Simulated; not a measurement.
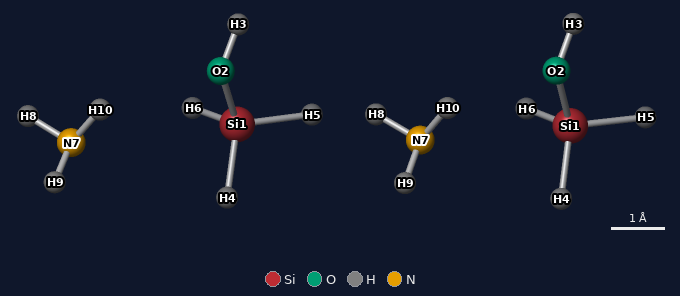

Two geometries of SiNH7O, drawn at one scale. One is the start of a relaxation, the other its converged end. A ball-and-stick model, seen at a tilt.

Theory: RHF/def2-SVP. (no spin polarisation; force threshold 0.03 eV/Å; at most 50 steps)

Which geometry has the lower energy?

The left one is the relaxed one. The run was meant to prepare an end point of a later path (reaction) calculation, from a guessed geometry; whether the relaxed structure still is that end point isn't judged here. Over 5 geometry steps the energy falls by 4.19 kJ/mol. The largest force component goes from 0.82 to 0.023 eV/Å. H9 moves most after the best rigid fit: 0.24 Å. By element the largest moves are H 0.24 Å, N 0.19 Å, Si 0.14 Å, O 0.09 Å. Some distances before and after: N7–H10 1.027 → 1.006 Å, Si1–O2 1.673 → 1.662 Å, Si1–H5 1.495 → 1.487 Å.

Limits of the set-up: the start holds two separate molecules, 2.2 Å apart at their closest, whose relative position is a soft coordinate and is computed without a dispersion correction; Hartree-Fock leaves out electron correlation.

Time and hardware: the run behind this (10 atoms in its input) took 9.5 s of wall time on one thread of Arm Neoverse V1, with a peak memory of 0.13 GiB. Command: `dft run input.yaml --threads 1 --pin off --max-ram 2048MiB --backend cpu --events-out ev --progress --plain --runs-dir out`. The host was shared, and the program was a development build.
